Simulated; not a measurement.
# Cl2FHHfO: molecular dynamics, part 2 of 2

Purpose: to follow the molecule's vibrations and see whether its bonds hold. The start is relaxed first. Runs: 150 steps of 0.5 fs at constant energy (fourth-order Milne integrator), with velocities drawn for 500 K; 150 steps of 0.25 fs under a Nosé-Hoover thermostat at 2000 K.

RKS PBE/def2-SVP. The steps go on from the part before.

### 9 What the atoms did

One step in 6; energies are changes from step 0:

| time (fs) | T (K) | potential energy change (meV/atom) | conserved energy change (meV/atom) |
| --- | --- | --- | --- |
| 0.0 | 2000 | 0.0 | 0.00 |
| 1.5 | 1983 | -2.1 | 0.04 |
| 3.0 | 1985 | -0.9 | 0.03 |
| 4.5 | 1978 | 7.0 | 0.00 |
| 6.0 | 1913 | 31.2 | 0.05 |
| 7.5 | 2155 | 50.7 | 0.05 |
| 9.0 | 1960 | 65.8 | 0.02 |
| 10.5 | 1825 | 87.5 | 0.08 |
| 12.0 | 2315 | 99.4 | 0.06 |
| 13.5 | 1900 | 105.0 | 0.04 |
| 15.0 | 1820 | 106.2 | 0.07 |
| 16.5 | 2426 | 87.7 | 0.04 |
| 18.0 | 1771 | 65.6 | 0.00 |
| 19.5 | 1747 | 56.2 | 0.02 |
| 21.0 | 2450 | 50.4 | 0.03 |
| 22.5 | 1772 | 47.4 | 0.00 |
| 24.0 | 1723 | 52.5 | 0.02 |
| 25.5 | 2510 | 60.6 | 0.03 |
| 27.0 | 1760 | 68.5 | 0.02 |
| 28.5 | 1704 | 78.7 | 0.02 |
| 30.0 | 2548 | 93.7 | 0.04 |
| 31.5 | 1758 | 105.8 | 0.02 |
| 33.0 | 1662 | 119.6 | 0.02 |
| 34.5 | 2581 | 141.4 | 0.05 |
| 36.0 | 1781 | 159.7 | 0.05 |
| 37.5 | 1699 | 167.4 | 0.02 |

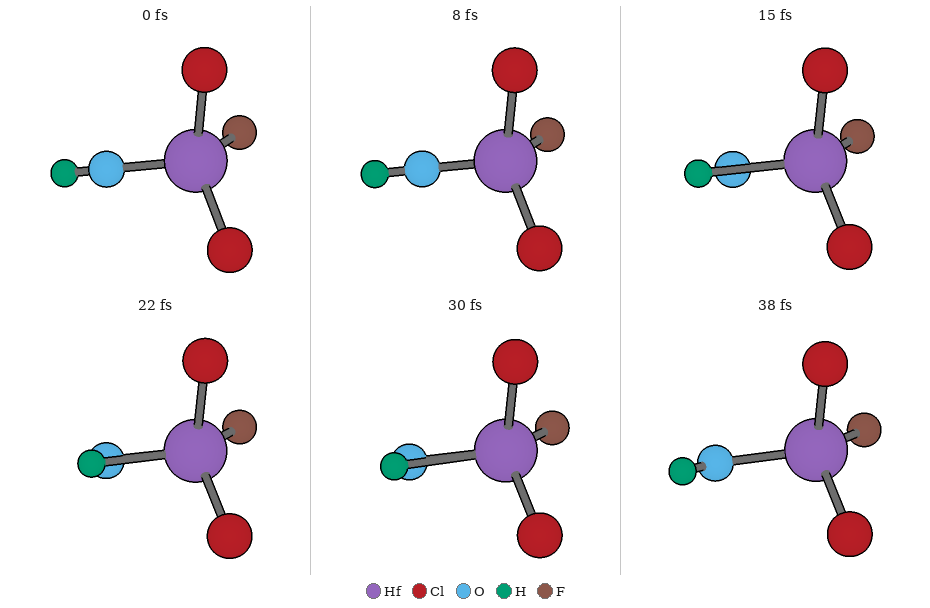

The system at six times, viewed from a chosen angle. Sticks join atoms within a bonding distance in each frame.

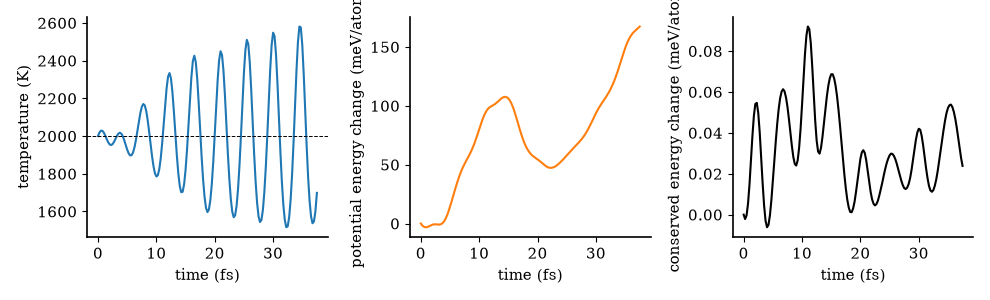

Time series of the run, each on its own scale. The dashed line is the set temperature.

### 10 Snapshots as a file

Positions (Å) and forces (eV/Å):

```xyz
6
time_fs=4.8 T=1953 dE=0.0625
Hf   -0.085   -0.055    0.017    0.167    0.853    0.956
Cl   -0.057   -0.041    2.329    0.056    0.185    0.861
O     1.665   -0.337   -0.541    2.693   -0.159   -0.842
H     2.631   -0.342   -0.761   -1.130   -0.041    0.247
Cl   -0.879    1.957   -0.802   -0.520    0.909   -0.504
F    -1.012   -1.631   -0.263   -1.266   -1.748   -0.717
6
time_fs=9.5 T=1842 dE=0.4352
Hf   -0.082   -0.072    0.005   -2.055    3.239    2.810
Cl   -0.059    0.001    2.354    0.102    0.108    0.301
O     1.608   -0.332   -0.532    4.191   -0.557   -1.345
H     2.527   -0.046   -0.549    0.455   -0.077   -0.162
Cl   -0.874    1.968   -0.769   -0.449    0.846   -0.525
F    -0.994   -1.598   -0.277   -2.244   -3.560   -1.079
6
time_fs=14.0 T=1737 dE=0.6416
Hf   -0.081   -0.086   -0.005   -3.015    3.725    3.605
Cl   -0.060    0.048    2.384    0.135    0.021   -0.296
O     1.606   -0.333   -0.541    6.477    0.510   -1.114
H     2.395    0.264   -0.325   -0.992   -1.164   -0.587
Cl   -0.870    1.986   -0.736   -0.313    0.625   -0.464
F    -0.998   -1.601   -0.304   -2.293   -3.718   -1.145
6
time_fs=18.8 T=1597 dE=0.3575
Hf   -0.083   -0.097   -0.011   -1.828    1.956    2.849
Cl   -0.061    0.097    2.413    0.136   -0.076   -0.875
O     1.672   -0.331   -0.564    2.386   -0.116   -0.638
H     2.188    0.412   -0.198    0.754    0.013   -0.206
Cl   -0.869    2.008   -0.705   -0.149    0.248   -0.341
F    -1.025   -1.641   -0.343   -1.298   -2.026   -0.789
6
time_fs=23.5 T=1580 dE=0.3012
Hf   -0.087   -0.104   -0.014   -0.403   -0.041    1.716
Cl   -0.061    0.140    2.433    0.114   -0.169   -1.288
O     1.766   -0.328   -0.592   -0.167    1.123    0.713
H     2.103    0.505   -0.142    0.590   -0.735   -0.634
Cl   -0.868    2.029   -0.678   -0.007   -0.139   -0.217
F    -1.063   -1.698   -0.387   -0.128   -0.038   -0.289
6
time_fs=28.0 T=1555 dE=0.4482
Hf   -0.091   -0.111   -0.014    0.578   -1.138    0.927
Cl   -0.060    0.181    2.446    0.076   -0.272   -1.569
O     1.856   -0.316   -0.612   -2.288    0.477    0.810
H     2.170    0.510   -0.183    0.786    0.037   -0.191
Cl   -0.868    2.049   -0.654    0.103   -0.506   -0.117
F    -1.103   -1.756   -0.434    0.744    1.403    0.140
6
time_fs=32.8 T=1570 dE=0.7005
Hf   -0.096   -0.121   -0.013    1.356   -1.346    0.442
Cl   -0.059    0.228    2.451    0.024   -0.394   -1.736
O     1.929   -0.293   -0.625   -2.797    0.889    1.193
H     2.412    0.506   -0.282   -0.077   -0.574   -0.331
Cl   -0.867    2.069   -0.626    0.181   -0.855   -0.043
F    -1.141   -1.808   -0.486    1.313    2.280    0.475
6
time_fs=37.5 T=1699 dE=1.0042
Hf   -0.099   -0.134   -0.012    1.963   -1.003    0.113
Cl   -0.057    0.279    2.445   -0.034   -0.536   -1.785
O     1.973   -0.257   -0.623   -2.967    0.581    1.066
H     2.685    0.416   -0.447   -0.769   -0.545   -0.100
Cl   -0.864    2.086   -0.595    0.218   -1.164   -0.011
F    -1.168   -1.840   -0.542    1.588    2.667    0.717
```

On run 2: Against a set 2000 K the second half averages 1976 K with a spread of 348 K. A thermostat time of 1 fs is as short as the fastest vibrations or shorter, so the thermostat can drive swings of its own. The conserved energy strays from its start by at most 0.09 meV/atom, under 0.1 % of the mean kinetic energy, which is good for a step of 0.25 fs. The bonds all hold.

### 11 Results

The summary covers parts 1 to 2.

| quantity | value |
| --- | --- |
| relaxation of the start | 9 moves, 0.784 eV lower |
| run 1: length | 150 steps of 0.5 fs |
| run 1: temperature, first and last step | 500 and 115 K |
| run 1: temperature, second half | mean 194 K, from 105 to 329 K |
| run 1: potential energy, second half | +26 meV/atom from this run's first step |
| run 1: largest change of the total energy | 0.00 meV/atom |
| run 1: bonds formed or broken | 0 |
| run 2: length | 150 steps of 0.25 fs |
| run 2: temperature, first and last step | 2000 and 1699 K |
| run 2: temperature, second half | mean 1976 K, from 1517 to 2581 K |
| run 2: potential energy, second half | +90 meV/atom from this run's first step |
| run 2: largest change of the conserved energy | 0.09 meV/atom |
| run 2: bonds formed or broken | 0 |

**Reading.** Mean temperatures of the second halves: 194 K, 1976 K. No bond formed or broke in any run. A run of 38 fs with 6 atoms shows the motion but fixes no equilibrium value. The nuclei move classically, without zero-point motion, which matters most for hydrogen.

Wall time of the runs with 6 atoms in the input: PBE/def2-SVP relaxation, 53 s; PBE/def2-SVP dynamics (2 runs), 8.8 to 9.2 min each. They ran on one thread of Arm Neoverse V2. Launch command: `dft run input.yaml --threads 1 --pin off --max-ram 2048MiB --backend cpu --events-out ev --progress --plain --runs-dir out`. Each time covers all that its run computed. The hosts were shared, so the times are rough. The program was a development build.
